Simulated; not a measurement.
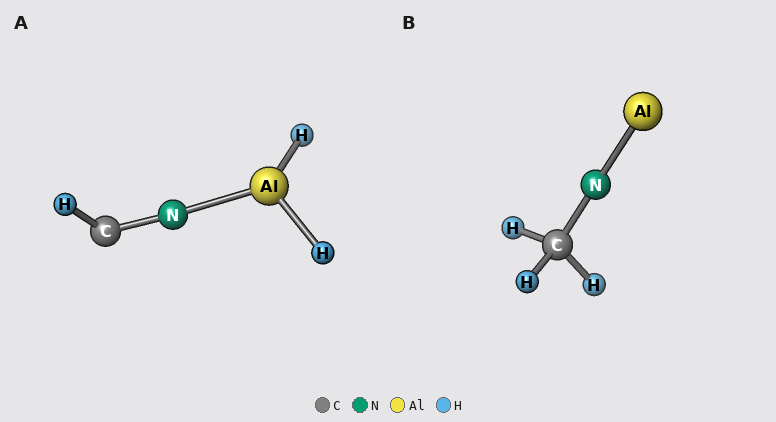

2 stationary structures of one formula. The species has charge −1 and is a spin singlet. Geometries: PBE-D4/def2-SVPD. Electronic energies: PBE-D4/def2-SVPD, without zero-point energy. No frequency run is at hand to confirm each as a minimum.

**Which structure is the most stable?**

B is lowest; A lies 115.8 kJ/mol above it (Cs).

Time and hardware: of two timed runs behind this (inputs of 6 atoms), the shorter took 11 s of wall time and the longer 12 s, on 2 threads of Arm Neoverse V2. The hosts were shared with other jobs. The program was a development build.
